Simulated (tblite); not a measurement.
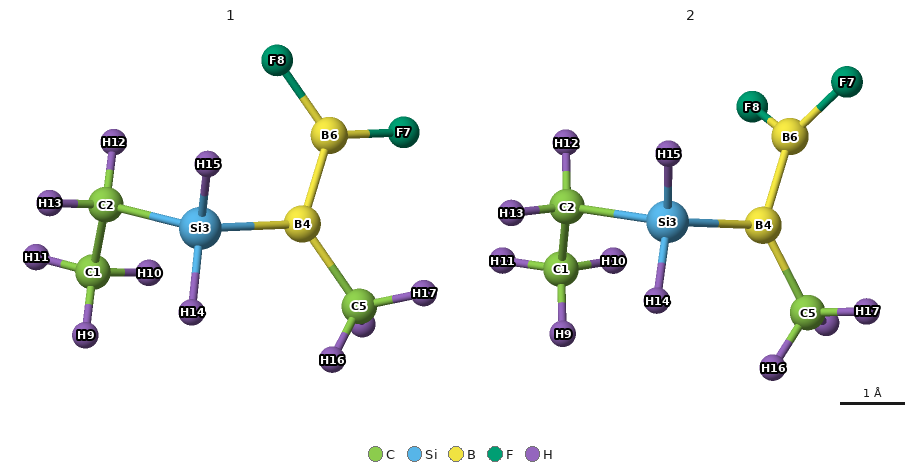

Two geometries of C3H10B2F2Si, drawn at one scale. One is the start of a relaxation, the other its converged end. A ball-and-stick model, seen face on.

Theory: GFN2-xTB geometry optimisation, gas phase (tblite 0.8.0). 

**Which of the two is the end point?**

Structure 2 is the relaxed one. After 106 geometry steps the energy has fallen by 0.922 eV. An F atom moves most after the best rigid fit: 1.52 Å. Largest moves by element: F 1.52 Å, H 0.51 Å, C 0.26 Å, Si 0.19 Å, B 0.09 Å. Among the contacts that change: B–F 1.454 → 1.333 Å, C–Si 1.859 → 1.916 Å, C–H 1.123 → 1.089 Å, B–Si 1.943 → 1.976 Å. Bond angles that change, for instance: B–Si–H 108.1° → 116.9°, F–B–F 119.6° → 110.9°, B–C–H 110.1° → 115.2°. Among other motions, groups turn about B–B by about 85°.

The GFN2-xTB geometry optimisation behind this (18 atoms in its input) took 0.92 s of wall time on one thread of Intel Xeon Platinum 8488C, with a peak memory of 0.18 GiB. The host was shared with other jobs.
